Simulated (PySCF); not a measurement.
**C₄H₈BP: core binding energies at several levels of theory**

Aim: compute the core binding energies of C₄H₈BP (`C#C/C=C\[BH2-][PH3+]`) at several levels, and see how far they spread and what each costs.

The runs use PySCF 2.14.0, with density-fitted response routines of our own; the level of theory stands in each step. All values are computed, except where a source is named. Atoms are numbered from 0 throughout.

## 1. The molecule as given

14 atoms, charge 0, multiplicity 1; geometry from: GFN2-xTB. The atoms were then displaced at random by about 0.01 Å, so the start is not that level's minimum.

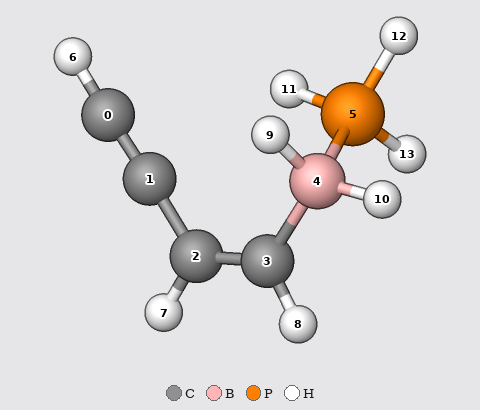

The starting geometry (carbon grey, boron pink, phosphorus orange, hydrogen white), atoms numbered; sticks join atoms by distance.

## 2. Geometry optimisation at PBE0-D3(BJ)/def2-SVP

Job settings and geometry (Å):

```
{"job": {"xc": "PBE0", "basis": "def2-SVP", "d3": "d3bj", "grid": 1, "shake": 0.01, "kind": "geom"}, "charge": 0, "multiplicity": 1}
C      2.116160     1.273980     0.859900
C      1.679370     0.192410     0.603610
C      1.197590    -1.109860     0.333510
C      0.217060    -1.362180    -0.471430
B     -0.667260    -0.262390    -1.279120
P     -1.568100     0.642420     0.176390
H      2.478750     2.258190     1.052700
H      1.791850    -1.890410     0.833850
H     -0.073250    -2.406260    -0.576500
H     -0.005660     0.579980    -1.787500
H     -1.531860    -0.703790    -1.956130
H     -0.778530     1.180780     1.184640
H     -2.465970     1.718130     0.018840
H     -2.397310    -0.126060     0.999490
```

The run is started by

```bash
$ OMP_NUM_THREADS=1 python probes_run.py task.json out
```

The driver reads the jobs from task.json and runs them one after another.

The log of the run:

```text
step   0  E = -522.73419295  max force = 0.062212
step   1  E = -522.74307093  max force = 0.010932
step   2  E = -522.74330672  max force = 0.003874
step   3  E = -522.74328522  max force = 0.005299
step   4  E = -522.74338175  max force = 0.002298
step   5  E = -522.74338651  max force = 0.001352
step   6  E = -522.74339855  max force = 0.000816
step   7  E = -522.74340793  max force = 0.000166
optimisation converged
```

Run time: 74 s. Hardware: 1 thread of Arm Neoverse N1, shared host; peak memory 0.51 GiB.

The steps of the relaxation:

```tsv
step	energy from step 0 (eV)	largest force component (eV/Å)
0	0.0000	3.1991
1	-0.2416	0.5621
2	-0.2480	0.1992
3	-0.2474	0.2725
4	-0.2500	0.1182
5	-0.2502	0.0695
6	-0.2505	0.0420
7	-0.2508	0.0085
```

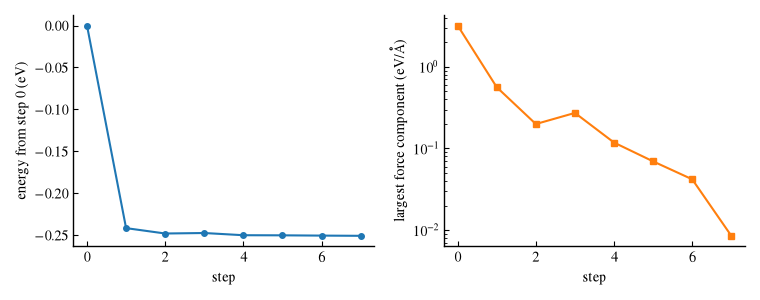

Energy and force, step by step.

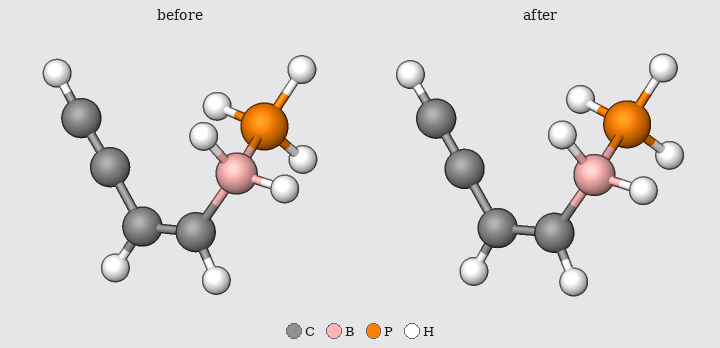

Before and after, at one scale.

Distances of close pairs at the start and the end, largest changes first:

```tsv
bond	before (Å)	after (Å)	change (Å)
C2–C3	1.293	1.352	+0.058
B4–H10	1.184	1.222	+0.038
B4–H9	1.186	1.223	+0.038
C3–B4	1.626	1.600	-0.026
P5–H11	1.389	1.414	+0.025
C0–C1	1.194	1.216	+0.022
P5–H13	1.398	1.417	+0.018
C1–C2	1.415	1.425	+0.010
```

The next job starts from the end point, and lists it.

```tsv
at the end point	value
point group (found at 0.08 Å tolerance)	C1
rotational constants (GHz, main isotopes)	3.955, 1.911, 1.444
dipole moment (D)	4.01
```

## 3. X-ray photoelectron lines: SCAN, X2C

Job settings and geometry (Å):

```
{"job": {"kind": "xps"}, "charge": 0, "multiplicity": 1}
C      2.195879     1.321540     0.813808
C      1.773089     0.216520     0.531702
C      1.278692    -1.084808     0.228952
C      0.228002    -1.327215    -0.586500
B     -0.639403    -0.242569    -1.381018
P     -1.637427     0.724779    -0.022089
H      2.586284     2.294319     1.047253
H      1.813319    -1.913581     0.710035
H     -0.033356    -2.387065    -0.701145
H     -0.000114     0.658586    -1.906093
H     -1.513269    -0.691829    -2.107127
H     -0.872702     1.359701     0.983830
H     -2.470565     1.790543    -0.443078
H     -2.550298    -0.013250     0.771015
```

Level: delta-SCF UKS SCAN, pcX-2 on the ionised atom, pcseg-1 elsewhere, spin-free X2C.

The log of the run:

```text
ground state, core basis on atom 0 (C), 159 functions
  cycle   1  E = -523.92639492  |g| = 5.27e-01
  cycle   2  E = -523.83172089  |g| = 7.38e-01
  cycle   3  E = -523.99811876  |g| = 2.61e-01
  cycle   4  E = -524.01741391  |g| = 6.81e-02
  cycle   5  E = -524.01824565  |g| = 4.07e-02
  cycle   6  E = -524.01866316  |g| = 1.12e-02
  cycle   7  E = -524.01869984  |g| = 2.50e-03
  cycle   8  E = -524.01869933  |g| = 6.47e-04
  cycle   9  E = -524.01870199  |g| = 1.98e-04
  E(ground) = -524.04983924 Eh
hole in C 1s of atom 0
  cycle   1  E = -512.78027607  |g| = 1.51e+00
  cycle   2  E = -509.39989446  |g| = 2.42e+00
  cycle   3  E = -512.80679352  |g| = 8.83e-01
  cycle   4  E = -513.20673453  |g| = 5.64e-01
  cycle   5  E = -513.34394804  |g| = 2.37e-01
  cycle   6  E = -513.37001173  |g| = 6.34e-02
  cycle   7  E = -513.37238512  |g| = 2.71e-02
  cycle   8  E = -513.37282513  |g| = 1.39e-02
  cycle   9  E = -513.37300442  |g| = 5.82e-03
  cycle  10  E = -513.37309130  |g| = 4.48e-03
  cycle  11  E = -513.37313150  |g| = 2.20e-03
  cycle  12  E = -513.37313738  |g| = 9.18e-04
  cycle  13  E = -513.37313840  |g| = 3.71e-04
  E(ion) = -513.40374313 Eh   <S^2> = 0.8273   hole on atom = 1.000   binding energy = 289.695 eV
ground state, core basis on atom 1 (C), 159 functions
  cycle   1  E = -524.01878320  |g| = 6.67e-02
  cycle   2  E = -524.01628050  |g| = 1.02e-01
  cycle   3  E = -524.01853627  |g| = 4.68e-02
  cycle   4  E = -524.01912240  |g| = 9.46e-03
  cycle   5  E = -524.01914836  |g| = 1.42e-03
  cycle   6  E = -524.01914823  |g| = 5.25e-04
  cycle   7  E = -524.01914976  |g| = 1.52e-04
  E(ground) = -524.05055812 Eh
hole in C 1s of atom 1
  cycle   1  E = -512.77086969  |g| = 1.51e+00
  cycle   2  E = -509.41620806  |g| = 2.53e+00
  cycle   3  E = -512.71488328  |g| = 8.79e-01
  cycle   4  E = -513.00887869  |g| = 7.71e-01
  cycle   5  E = -513.30089973  |g| = 2.83e-01
  cycle   6  E = -513.33241940  |g| = 1.61e-01
  cycle   7  E = -513.34656669  |g| = 4.08e-02
  cycle   8  E = -513.34763470  |g| = 1.63e-02
  cycle   9  E = -513.34797727  |g| = 8.76e-03
  cycle  10  E = -513.34826443  |g| = 6.55e-03
  cycle  11  E = -513.34846605  |g| = 4.16e-03
  cycle  12  E = -513.34854287  |g| = 2.82e-03
  cycle  13  E = -513.34857193  |g| = 2.07e-03
  cycle  14  E = -513.34858999  |g| = 1.16e-03
  cycle  15  E = -513.34859666  |g| = 8.59e-04
  cycle  16  E = -513.34859780  |g| = 4.14e-04
  E(ion) = -513.37887764 Eh   <S^2> = 0.8941   hole on atom = 1.000   binding energy = 290.391 eV
ground state, core basis on atom 2 (C), 159 functions
  cycle   1  E = -524.01609868  |g| = 6.08e-02
  cycle   2  E = -524.01529763  |g| = 5.99e-02
  cycle   3  E = -524.01537973  |g| = 5.57e-02
  cycle   4  E = -524.01622443  |g| = 1.33e-02
  cycle   5  E = -524.01627025  |g| = 1.79e-03
  cycle   6  E = -524.01627226  |g| = 3.60e-04
  E(ground) = -524.04726779 Eh
hole in C 1s of atom 2
  cycle   1  E = -512.75838245  |g| = 1.51e+00
  cycle   2  E = -511.43920816  |g| = 2.12e+00
  cycle   3  E = -513.05829736  |g| = 7.10e-01
  cycle   4  E = -513.14110311  |g| = 5.76e-01
  cycle   5  E = -513.33116096  |g| = 1.49e-01
  cycle   6  E = -513.34268209  |g| = 5.15e-02
  cycle   7  E = -513.34420505  |g| = 2.07e-02
  cycle   8  E = -513.34446413  |g| = 9.60e-03
  cycle   9  E = -513.34455696  |g| = 3.79e-03
  cycle  10  E = -513.34460315  |g| = 2.79e-03
  cycle  11  E = -513.34463784  |g| = 1.94e-03
  cycle  12  E = -513.34466106  |g| = 1.11e-03
  cycle  13  E = -513.34466856  |g| = 7.04e-04
  cycle  14  E = -513.34467070  |g| = 2.62e-04
  E(ion) = -513.37542565 Eh   <S^2> = 0.8030   hole on atom = 1.000   binding energy = 290.396 eV
ground state, core basis on atom 3 (C), 159 functions
  cycle   1  E = -524.01520526  |g| = 6.14e-02
  cycle   2  E = -524.01444484  |g| = 5.97e-02
  cycle   3  E = -524.01487498  |g| = 4.30e-02
  cycle   4  E = -524.01539464  |g| = 7.02e-03
  cycle   5  E = -524.01541116  |g| = 1.40e-03
  cycle   6  E = -524.01541151  |g| = 6.91e-04
  cycle   7  E = -524.01541113  |g| = 1.50e-04
  E(ground) = -524.04600072 Eh
hole in C 1s of atom 3
  cycle   1  E = -512.77993042  |g| = 1.51e+00
  cycle   2  E = -511.22653135  |g| = 2.19e+00
  cycle   3  E = -513.07774958  |g| = 7.09e-01
  cycle   4  E = -513.15948023  |g| = 5.82e-01
  cycle   5  E = -513.34847325  |g| = 2.41e-01
  cycle   6  E = -513.37796983  |g| = 5.40e-02
  cycle   7  E = -513.37998591  |g| = 2.01e-02
  cycle   8  E = -513.38031195  |g| = 1.15e-02
  cycle   9  E = -513.38049158  |g| = 6.61e-03
  cycle  10  E = -513.38066900  |g| = 5.73e-03
  cycle  11  E = -513.38078071  |g| = 3.55e-03
  cycle  12  E = -513.38081834  |g| = 1.53e-03
  cycle  13  E = -513.38082623  |g| = 7.63e-04
  cycle  14  E = -513.38082774  |g| = 4.60e-04
  E(ion) = -513.41039869 Eh   <S^2> = 0.8767   hole on atom = 1.000   binding energy = 289.409 eV
ground state, core basis on atom 4 (B), 159 functions
  cycle   1  E = -524.00632456  |g| = 5.19e-02
  cycle   2  E = -524.00556405  |g| = 5.66e-02
  cycle   3  E = -524.00618882  |g| = 3.49e-02
  cycle   4  E = -524.00653755  |g| = 1.19e-02
  cycle   5  E = -524.00657179  |g| = 4.68e-03
  cycle   6  E = -524.00657852  |g| = 4.33e-04
  E(ground) = -524.03829103 Eh
hole in B 1s of atom 4
  cycle   1  E = -516.44965640  |g| = 1.18e+00
  cycle   2  E = -515.39973296  |g| = 1.71e+00
  cycle   3  E = -516.73946651  |g| = 4.53e-01
  cycle   4  E = -516.74942197  |g| = 4.50e-01
  cycle   5  E = -516.87081466  |g| = 1.20e-01
  cycle   6  E = -516.87571290  |g| = 8.25e-02
  cycle   7  E = -516.87920840  |g| = 2.14e-02
  cycle   8  E = -516.87946011  |g| = 5.95e-03
  cycle   9  E = -516.87949864  |g| = 2.80e-03
  cycle  10  E = -516.87951377  |g| = 2.11e-03
  cycle  11  E = -516.87952791  |g| = 1.67e-03
  cycle  12  E = -516.87954169  |g| = 1.49e-03
  cycle  13  E = -516.87955804  |g| = 1.38e-03
  cycle  14  E = -516.87960021  |g| = 1.22e-03
  cycle  15  E = -516.87961448  |g| = 1.18e-03
  cycle  16  E = -516.87961945  |g| = 1.01e-03
  cycle  17  E = -516.87963908  |g| = 7.52e-04
  cycle  18  E = -516.87964385  |g| = 8.99e-04
  cycle  19  E = -516.87964316  |g| = 4.92e-04
  E(ion) = -516.91232457 Eh   <S^2> = 0.8037   hole on atom = 1.000   binding energy = 193.907 eV
ground state, core basis on atom 5 (P), 170 functions
  cycle   1  E = -524.12967253  |g| = 3.39e-01
  cycle   2  E = -524.12962488  |g| = 2.97e-02
  cycle   3  E = -524.12917055  |g| = 4.70e-02
  cycle   4  E = -524.12984557  |g| = 1.30e-02
  cycle   5  E = -524.12989081  |g| = 4.09e-03
  cycle   6  E = -524.12989411  |g| = 2.26e-03
  cycle   7  E = -524.12989718  |g| = 1.42e-04
  E(ground) = -524.13022084 Eh
hole in P 1s of atom 5
  cycle   1  E = -443.91184415  |g| = 4.72e+00
  cycle   2  E = -439.74465029  |g| = 3.01e+00
  cycle   3  E = -419.26587381  |g| = 4.81e+00
  cycle   4  E = -444.21066109  |g| = 1.06e+00
  cycle   5  E = -444.98015730  |g| = 3.58e-01
  cycle   6  E = -444.93784814  |g| = 4.57e-01
  cycle   7  E = -445.04203157  |g| = 1.53e-01
  cycle   8  E = -445.05437391  |g| = 5.58e-02
  cycle   9  E = -445.05600587  |g| = 2.63e-02
  cycle  10  E = -445.05640858  |g| = 3.43e-03
  cycle  11  E = -445.05641631  |g| = 1.54e-03
  cycle  12  E = -445.05641781  |g| = 5.69e-04
  cycle  13  E = -445.05641775  |g| = 3.59e-04
  E(ion) = -445.05751709 Eh   <S^2> = 0.7521   hole on atom = 1.000   binding energy = 2151.678 eV
hole in P 2p of atom 5
  cycle   1  E = -518.64982003  |g| = 1.39e+00
  cycle   2  E = -514.46202903  |g| = 2.29e+00
  cycle   3  E = -518.15138857  |g| = 1.06e+00
  cycle   4  E = -518.98094844  |g| = 2.78e-01
  cycle   5  E = -518.91009529  |g| = 4.35e-01
  cycle   6  E = -519.03311763  |g| = 9.39e-02
  cycle   7  E = -519.03540682  |g| = 6.93e-02
  cycle   8  E = -519.03789649  |g| = 1.85e-02
  cycle   9  E = -519.03809491  |g| = 4.23e-03
  cycle  10  E = -519.03810603  |g| = 1.36e-03
  cycle  11  E = -519.03810701  |g| = 8.54e-04
  cycle  12  E = -519.03810912  |g| = 6.14e-04
  cycle  13  E = -519.03811052  |g| = 5.83e-04
  cycle  14  E = -519.03811135  |g| = 5.89e-04
  cycle  15  E = -519.03810963  |g| = 5.77e-04
  cycle  16  E = -519.03810006  |g| = 4.96e-04
  E(ion) = -519.04847948 Eh   <S^2> = 0.7535   hole on atom = 1.002   binding energy = 138.281 eV
  2p3/2 = 138.056 eV   2p1/2 = 138.948 eV
```

Wall time 97 s (1 thread of Arm Neoverse N1, shared host); peak memory 0.63 GiB.

The holes in one table. −ε is the ground-state orbital energy:

```tsv
hole	stands for	environment	ΔSCF (eV; 2p as the shell's mean)	−ε (eV)	⟨S²⟩
C1s on C0	C0	terminal alkyne carbon	289.70	273.4	0.827
C1s on C1	C1	alkyne carbon	290.39 (doubtful)	273.7	0.894
C1s on C2	C2	alkene CH	290.40	274.0	0.803
C1s on C3	C3	alkene CH	289.41 (doubtful)	273.4	0.877
B1s on B4	B4	boron bonded to C, P, 2 H	193.91	178.7	0.804
P1s on P5	P5	phosphorus bonded to B, 3 H	2151.68	2094.3	0.752
P2p on P5	P5	phosphorus bonded to B, 3 H	138.35	127.3	0.754
```

Doubtful: the ion did not converge, its hole moved, or its ⟨S²⟩ is well above 0.75.

With the spin-orbit splitting: P5 2p3/2 138.06, 2p1/2 138.95 eV. The table gives each 2p level as the mean over the whole 2p shell (two parts 2p3/2, one part 2p1/2), which differs a little from the single hole in the log.

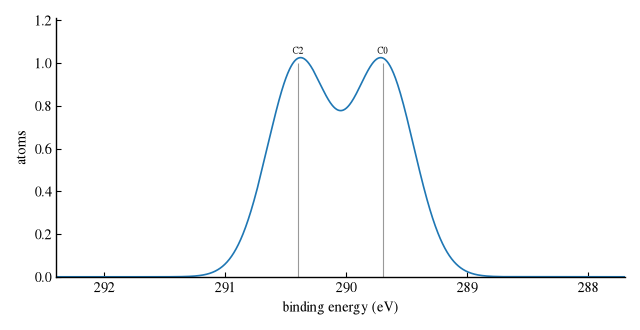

The C1s photoelectron lines, weighted by the number of atoms. Only 2 of the 4 C atoms are covered by sound results. Lines are broadened to a width of 0.60 eV (Gaussian).

## 4. Core-electron binding energies: B3LYP, X2C

The job, as its differences from that of step 3:

```diff
@@ -1,2 +1,2 @@
-{"job": {"kind": "xps"}, "charge": 0, "multiplicity": 1}
+{"job": {"kind": "xps", "xc": "B3LYP"}, "charge": 0, "multiplicity": 1}
 C      2.195879     1.321540     0.813808
```

Method: delta-SCF UKS B3LYP, pcX-2 on the ionised atom, pcseg-1 elsewhere, spin-free X2C.

The log of the run:

```text
ground state, core basis on atom 0 (C), 159 functions
  cycle   1  E = -524.06945628  |g| = 4.70e-01
  cycle   2  E = -524.04282989  |g| = 5.48e-01
  cycle   3  E = -524.13720431  |g| = 1.37e-01
  cycle   4  E = -524.14178420  |g| = 4.82e-02
  cycle   5  E = -524.14232120  |g| = 2.11e-02
  cycle   6  E = -524.14242476  |g| = 6.67e-03
  cycle   7  E = -524.14243701  |g| = 5.98e-04
  cycle   8  E = -524.14243659  |g| = 1.43e-04
  E(ground) = -524.14238740 Eh
hole in C 1s of atom 0
  cycle   1  E = -512.90668990  |g| = 1.51e+00
  cycle   2  E = -511.67105198  |g| = 2.06e+00
  cycle   3  E = -513.32641519  |g| = 5.33e-01
  cycle   4  E = -513.42641524  |g| = 3.19e-01
  cycle   5  E = -513.48576398  |g| = 8.04e-02
  cycle   6  E = -513.48833734  |g| = 3.77e-02
  cycle   7  E = -513.48909987  |g| = 9.70e-03
  cycle   8  E = -513.48916968  |g| = 4.90e-03
  cycle   9  E = -513.48919434  |g| = 2.25e-03
  cycle  10  E = -513.48920927  |g| = 1.43e-03
  cycle  11  E = -513.48921219  |g| = 3.55e-04
  E(ion) = -513.48916730 Eh   <S^2> = 0.7804   hole on atom = 1.000   binding energy = 289.889 eV
ground state, core basis on atom 1 (C), 159 functions
  cycle   1  E = -524.14277321  |g| = 4.58e-02
  cycle   2  E = -524.14237001  |g| = 4.55e-02
  cycle   3  E = -524.14261534  |g| = 3.28e-02
  cycle   4  E = -524.14288050  |g| = 5.43e-03
  cycle   5  E = -524.14288939  |g| = 1.11e-03
  cycle   6  E = -524.14288982  |g| = 1.37e-04
  E(ground) = -524.14286489 Eh
hole in C 1s of atom 1
  cycle   1  E = -512.89885402  |g| = 1.52e+00
  cycle   2  E = -511.91201272  |g| = 2.01e+00
  cycle   3  E = -513.29919043  |g| = 6.05e-01
  cycle   4  E = -513.40148319  |g| = 3.42e-01
  cycle   5  E = -513.45691920  |g| = 1.05e-01
  cycle   6  E = -513.46333591  |g| = 3.72e-02
  cycle   7  E = -513.46411790  |g| = 1.11e-02
  cycle   8  E = -513.46423222  |g| = 4.63e-03
  cycle   9  E = -513.46429475  |g| = 2.71e-03
  cycle  10  E = -513.46433503  |g| = 1.10e-03
  cycle  11  E = -513.46433850  |g| = 4.41e-04
  E(ion) = -513.46432725 Eh   <S^2> = 0.7866   hole on atom = 1.000   binding energy = 290.578 eV
ground state, core basis on atom 2 (C), 159 functions
  cycle   1  E = -524.13998246  |g| = 4.35e-02
  cycle   2  E = -524.13990934  |g| = 2.36e-02
  cycle   3  E = -524.13992799  |g| = 2.16e-02
  cycle   4  E = -524.14003890  |g| = 5.59e-03
  cycle   5  E = -524.14004793  |g| = 7.07e-04
  cycle   6  E = -524.14004804  |g| = 2.02e-04
  E(ground) = -524.14001330 Eh
hole in C 1s of atom 2
  cycle   1  E = -512.88772172  |g| = 1.52e+00
  cycle   2  E = -511.94548466  |g| = 1.97e+00
  cycle   3  E = -513.30609323  |g| = 5.53e-01
  cycle   4  E = -513.35063163  |g| = 4.62e-01
  cycle   5  E = -513.46176792  |g| = 7.76e-02
  cycle   6  E = -513.46460007  |g| = 2.19e-02
  cycle   7  E = -513.46489898  |g| = 7.01e-03
  cycle   8  E = -513.46493187  |g| = 2.96e-03
  cycle   9  E = -513.46494608  |g| = 1.21e-03
  cycle  10  E = -513.46495178  |g| = 6.91e-04
  cycle  11  E = -513.46495311  |g| = 2.48e-04
  E(ion) = -513.46493560 Eh   <S^2> = 0.7693   hole on atom = 1.000   binding energy = 290.484 eV
ground state, core basis on atom 3 (C), 159 functions
  cycle   1  E = -524.13916207  |g| = 4.39e-02
  cycle   2  E = -524.13894782  |g| = 3.32e-02
  cycle   3  E = -524.13904410  |g| = 2.69e-02
  cycle   4  E = -524.13924249  |g| = 1.70e-03
  cycle   5  E = -524.13924414  |g| = 7.94e-04
  cycle   6  E = -524.13924448  |g| = 1.37e-04
  E(ground) = -524.13925984 Eh
hole in C 1s of atom 3
  cycle   1  E = -512.90959217  |g| = 1.52e+00
  cycle   2  E = -511.67994567  |g| = 2.09e+00
  cycle   3  E = -513.32086202  |g| = 5.57e-01
  cycle   4  E = -513.36576296  |g| = 4.71e-01
  cycle   5  E = -513.48636781  |g| = 1.60e-01
  cycle   6  E = -513.49897339  |g| = 2.72e-02
  cycle   7  E = -513.49948290  |g| = 6.65e-03
  cycle   8  E = -513.49953490  |g| = 4.09e-03
  cycle   9  E = -513.49955760  |g| = 2.25e-03
  cycle  10  E = -513.49958322  |g| = 1.27e-03
  cycle  11  E = -513.49958643  |g| = 4.18e-04
  E(ion) = -513.49960298 Eh   <S^2> = 0.7860   hole on atom = 1.000   binding energy = 289.520 eV
ground state, core basis on atom 4 (B), 159 functions
  cycle   1  E = -524.13210713  |g| = 3.26e-02
  cycle   2  E = -524.13210758  |g| = 1.13e-02
  cycle   3  E = -524.13210813  |g| = 1.12e-02
  cycle   4  E = -524.13213819  |g| = 3.21e-03
  cycle   5  E = -524.13214203  |g| = 3.86e-04
  E(ground) = -524.13200029 Eh
hole in B 1s of atom 4
  cycle   1  E = -516.56089860  |g| = 1.18e+00
  cycle   2  E = -516.00274596  |g| = 1.45e+00
  cycle   3  E = -516.93423073  |g| = 3.29e-01
  cycle   4  E = -516.95527747  |g| = 2.74e-01
  cycle   5  E = -516.99652644  |g| = 5.37e-02
  cycle   6  E = -516.99744685  |g| = 3.57e-02
  cycle   7  E = -516.99809951  |g| = 5.82e-03
  cycle   8  E = -516.99811674  |g| = 1.59e-03
  cycle   9  E = -516.99812020  |g| = 6.70e-04
  cycle  10  E = -516.99812112  |g| = 3.44e-04
  E(ion) = -516.99799518 Eh   <S^2> = 0.7595   hole on atom = 1.000   binding energy = 194.126 eV
ground state, core basis on atom 5 (P), 170 functions
  cycle   1  E = -524.23489732  |g| = 1.93e-01
  cycle   2  E = -524.23500868  |g| = 3.69e-02
  cycle   3  E = -524.23505088  |g| = 2.04e-02
  cycle   4  E = -524.23510849  |g| = 5.64e-03
  cycle   5  E = -524.23511692  |g| = 2.44e-03
  cycle   6  E = -524.23511844  |g| = 2.86e-04
  E(ground) = -524.23525738 Eh
hole in P 1s of atom 5
  cycle   1  E = -444.08668053  |g| = 4.76e+00
  cycle   2  E = -440.36635069  |g| = 2.98e+00
  cycle   3  E = -426.52843502  |g| = 3.81e+00
  cycle   4  E = -444.99430391  |g| = 6.02e-01
  cycle   5  E = -445.03857216  |g| = 5.37e-01
  cycle   6  E = -445.20783016  |g| = 1.74e-01
  cycle   7  E = -445.22236620  |g| = 6.64e-02
  cycle   8  E = -445.22361586  |g| = 4.53e-02
  cycle   9  E = -445.22469192  |g| = 8.55e-03
  cycle  10  E = -445.22473113  |g| = 2.20e-03
  cycle  11  E = -445.22473325  |g| = 8.44e-04
  cycle  12  E = -445.22473416  |g| = 2.01e-04
  E(ion) = -445.22486050 Eh   <S^2> = 0.7518   hole on atom = 1.000   binding energy = 2149.982 eV
hole in P 2p of atom 5
  cycle   1  E = -518.77872364  |g| = 1.37e+00
  cycle   2  E = -515.91854860  |g| = 2.24e+00
  cycle   3  E = -518.83648640  |g| = 6.49e-01
  cycle   4  E = -519.12085209  |g| = 2.54e-01
  cycle   5  E = -519.12485137  |g| = 2.31e-01
  cycle   6  E = -519.15621872  |g| = 5.21e-02
  cycle   7  E = -519.15734739  |g| = 2.88e-02
  cycle   8  E = -519.15776144  |g| = 6.80e-03
  cycle   9  E = -519.15778824  |g| = 1.46e-03
  cycle  10  E = -519.15778921  |g| = 4.91e-04
  E(ion) = -519.15791404 Eh   <S^2> = 0.7523   hole on atom = 1.002   binding energy = 138.162 eV
  2p3/2 = 137.929 eV   2p1/2 = 138.814 eV
```

Run time: 1.7 min. Hardware: 1 thread of Arm Neoverse N1, shared host; peak memory 0.76 GiB.

Binding energies by hole, beside the orbital energy of the ground state; the difference holds orbital relaxation and, for a density functional, its self-interaction error:

```tsv
hole	stands for	environment	ΔSCF (eV; 2p as the shell's mean)	−ε (eV)	⟨S²⟩
C1s on C0	C0	terminal alkyne carbon	289.89	276.8	0.780
C1s on C1	C1	alkyne carbon	290.58	277.0	0.787
C1s on C2	C2	alkene CH	290.48	277.3	0.769
C1s on C3	C3	alkene CH	289.52	276.7	0.786
B1s on B4	B4	boron bonded to C, P, 2 H	194.13	182.3	0.760
P1s on P5	P5	phosphorus bonded to B, 3 H	2149.98	2103.8	0.752
P2p on P5	P5	phosphorus bonded to B, 3 H	138.22	129.6	0.752
```

With the spin-orbit splitting: P5 2p3/2 137.93, 2p1/2 138.81 eV. The table gives each 2p level as the mean over the whole 2p shell (two parts 2p3/2, one part 2p1/2), which differs a little from the single hole in the log.

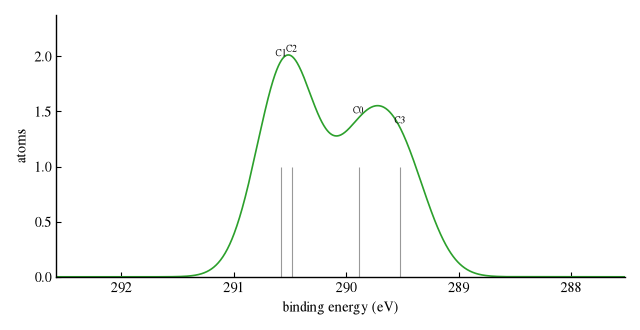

The C1s photoelectron lines, weighted by the number of atoms. Lines are broadened to a width of 0.60 eV (Gaussian).

(Part 1 of 4 ends here.)
